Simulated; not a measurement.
The system is AgC (built on the sites of a database entry of TlC), space group P4/mmm.

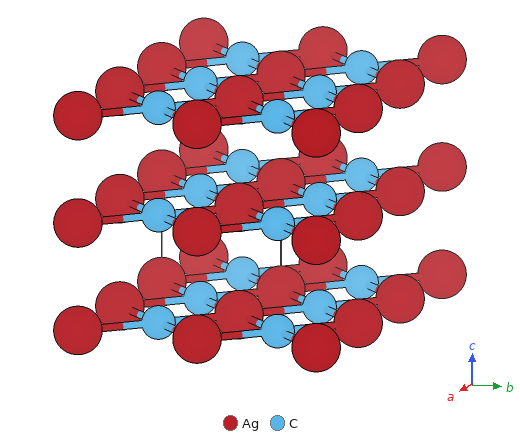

The structure (silver red, carbon blue). 3×2×3 cells are drawn. Some periodic images of atoms are drawn too.

It takes space group P4/mmm (No. 123, tetragonal). Conventional cell: a = 3.045 Å, b = 3.045 Å, c = 2.645 Å, α = 90.00°, β = 90.00°, γ = 90.00°. Ag has 4 C at 2.15 Å nearest. Nearest to C lie 4 Ag at 2.15 Å. Farther neighbours are not listed.

```
Ag C
1.0
     3.04519    0.00000    0.00000
     0.00000    3.04519    0.00000
     0.00000    0.00000    2.64546
Ag C
1 1
Cartesian
  0.0000 0.0000 0.3836
  1.5226 1.5226 0.3836
```

Level of theory: DFT LDA, scalar-relativistic, plane waves, PAW. Run with cutoff 420 eV, 12×12×16 k-mesh, Methfessel-Paxton occupations, smearing width 0.15 eV. The relaxed cell left the space group of the starting entry, even within 0.1 Å, so it may not be the phase that the entry, or a measurement on it, describes. With no gap, or one that is small against the smearing, the frequencies hang on the k mesh and the smearing, most of all near Kohn anomalies. The phonon runs are without spin polarisation, although the cell has an odd electron count. The starting cell was built on a prototype and not taken from a measurement, so the phase need not exist.

Patterns of degenerate modes are one choice out of their space.

Question: What does the calculation give for the vibrational modes at Γ?

2 atoms give 6 modes, of which three are translations at zero and 3 are optical. In the optical mode the centre of mass rests, so C takes the share M(Ag)/(M(C) + M(Ag)) = 90 % of the kinetic energy. The highest mode in this list at Γ lies at 382.1 cm⁻¹.

The modes at Γ (shares of kinetic energy by element, %):

| mode | frequency (cm⁻¹) | symmetry | Ag % | C % |
| --- | --- | --- | --- | --- |
| 1 | 0.0 | acoustic | 90 | 10 |
| 2 | 0.0 | acoustic | 90 | 10 |
| 3 | 0.0 | acoustic | 90 | 10 |
| 4 | 158.1 | A2u | 10 | 90 |
| 5 | 382.1 | Eu | 10 | 90 |
| 6 | 382.1 | Eu | 10 | 90 |

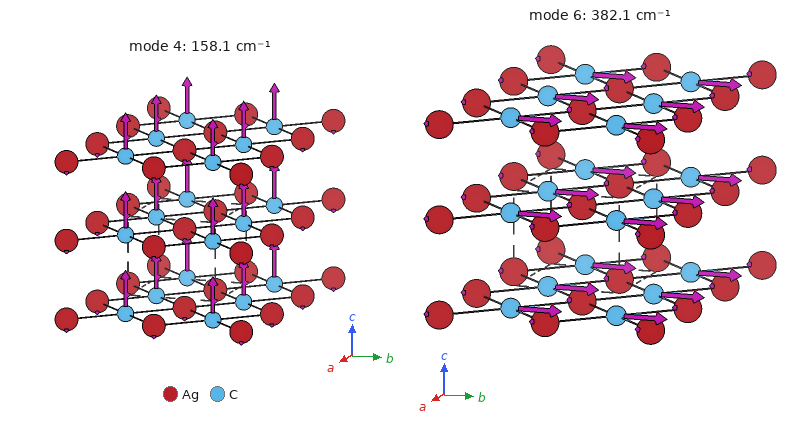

Displacement patterns of modes 4 and 6 at Γ; arrows are exaggerated. 3×2×3 cells are drawn.

Measured cost: 16 s on 4 threads of Arm Neoverse V2, shared host (DFPT phonons, LDA, AgC, 2 atoms, k-mesh 12×12×16, cutoff 420 eV).

[Logs are printed without paths, hosts, clocks, repeated set-up lines and the standing remarks that a program may print on its own settings, such as how far it seeks lower states.]

[Hosts, paths, dates, database ids (printed as entryN), source tags and the programs' standing remarks are cut or masked in the printed files.]
